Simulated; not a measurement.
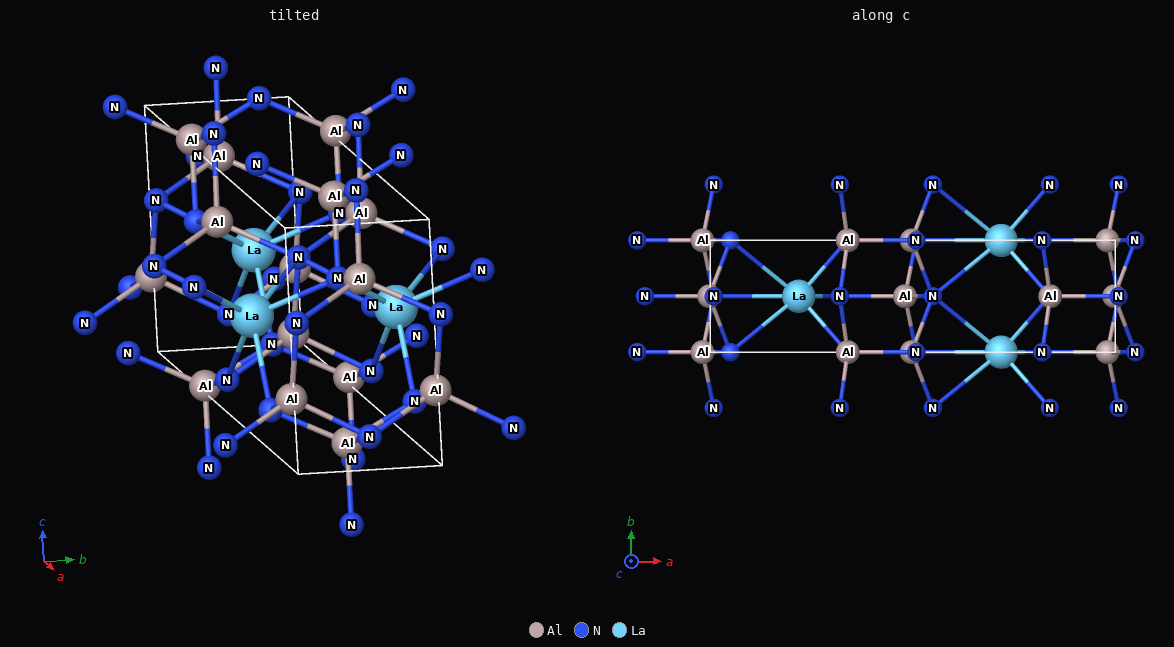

The structure above is drawn in ball-and-stick style and viewed slightly off an axis and along the c axis. One conventional unit cell is framed, with atoms on its boundary repeated. Some atoms of the next cells are drawn as well.

LaAl3N4, space group Cm (No. 8), a = 12.230 Å, b = 3.297 Å, c = 5.456 Å, α = 90.00°, β = 102.24°, γ = 90.00°. Origin of the cell: a structure type filled with these elements by a generator (whether the compound takes this form wasn't checked). Earlier steps of the study may have refined or changed the cell and positions. It was run through an electronic-structure code as a DFT input.

This one geometry was computed with an electronic-structure code (DFT, plane waves, PAW) at five levels of theory: PBE with spin-orbit coupling, r2SCAN, PBE0, PBE and HSE06. It was relaxed beforehand with r2SCAN.

### Which level gives the highest pressure at this volume, and what does that say about its equilibrium volume?

Highest: PBE with spin-orbit coupling (2.9 GPa) and PBE (2.9 GPa), which points to the largest equilibrium volume. Lowest, with the smallest volume: PBE0 (-0.8 GPa) and HSE06 (-0.7 GPa). Levels within 0.5 GPa of each other can't be told apart.

### How does the band gap change with the level of theory?

PBE with spin-orbit coupling: a gap of 1.99 eV, indirect; PBE: a gap of 2.03 eV, indirect; r2SCAN: a gap of 2.42 eV, indirect; HSE06: a gap of 3.24 eV, indirect; PBE0: a gap of 3.95 eV, indirect.

### Collect the results in a table.

| level | cutoff (eV) | k-mesh of the run's cell | gap (eV) | pressure (GPa) |
| --- | --- | --- | --- | --- |
| PBE with spin-orbit coupling | 420 | 8×8×6 | 1.99 | 2.9 |
| r2SCAN | 500 | 8×8×6 | 2.42 | 0.0 |
| PBE0 | 420 | 4×4×4 | 3.95 | -0.8 |
| PBE | 420 | 8×8×6 | 2.03 | 2.9 |
| HSE06 | 420 | 4×4×4 | 3.24 | -0.7 |

Gaps are taken on the k-mesh, the band path or extra points of each run.

Time and hardware: 5 timed runs behind this (inputs of 8 atoms) took 16 s to 2.7 min of wall time each (median 88 s), on 4 threads of Arm Neoverse V2. For example: PBE band structure, 16 s; r2SCAN single point, 26 s; HSE06 single point, 2.5 min; PBE0 single point, 2.7 min. Launch command: `dft run input.yaml --threads 4 --pin off --max-ram 6451MiB --backend cpu --events-out ev --progress --plain --runs-dir out`. The times give a sense of scale, and aren't a controlled comparison. The hosts were shared with other jobs. The program was a development build.
